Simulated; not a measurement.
# Bands of 1T-BiTeI 3 layers along high-symmetry lines

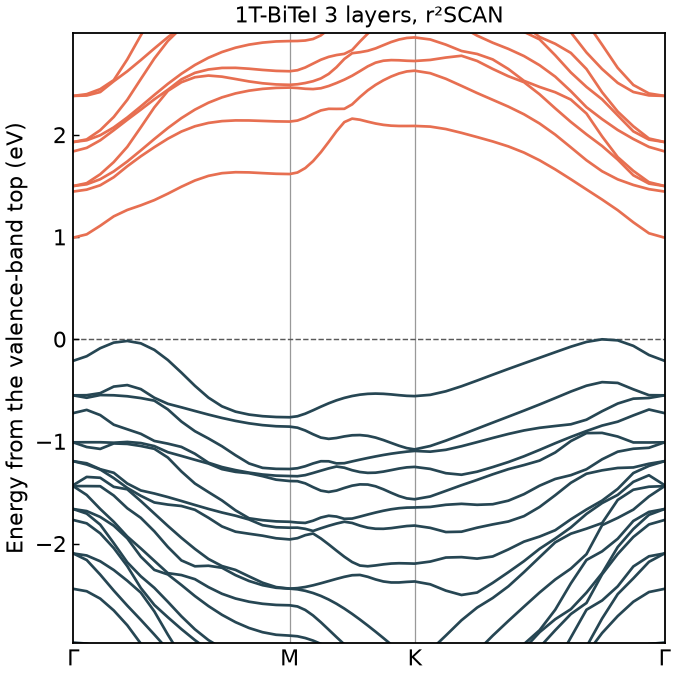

1T-BiTeI 3 layers, with a = 4.374 Å in the plane. The plot shows bands calculated with the r²SCAN functional (a plane-wave cutoff of 500 eV and 12 × 12 × 1 k-points). Zero is the top of the valence band.

Along this path the valence-band top lies between Γ and K (about 25 % of the way from Γ) and the conduction-band bottom at Γ. The gap between them is 0.99 eV and indirect; the smallest vertical gap is 1.19 eV, between Γ and K (about 6 % of the way from Γ). Spin–orbit coupling is left out.

Cost of the run (SCF, bands and DOS, r2SCAN-D4, BiTeI, 9 atoms, k-mesh 12×12×1, cutoff 500 eV): 82 s of wall time on 8 threads of AMD EPYC 7B13 (Zen 3), shared host.
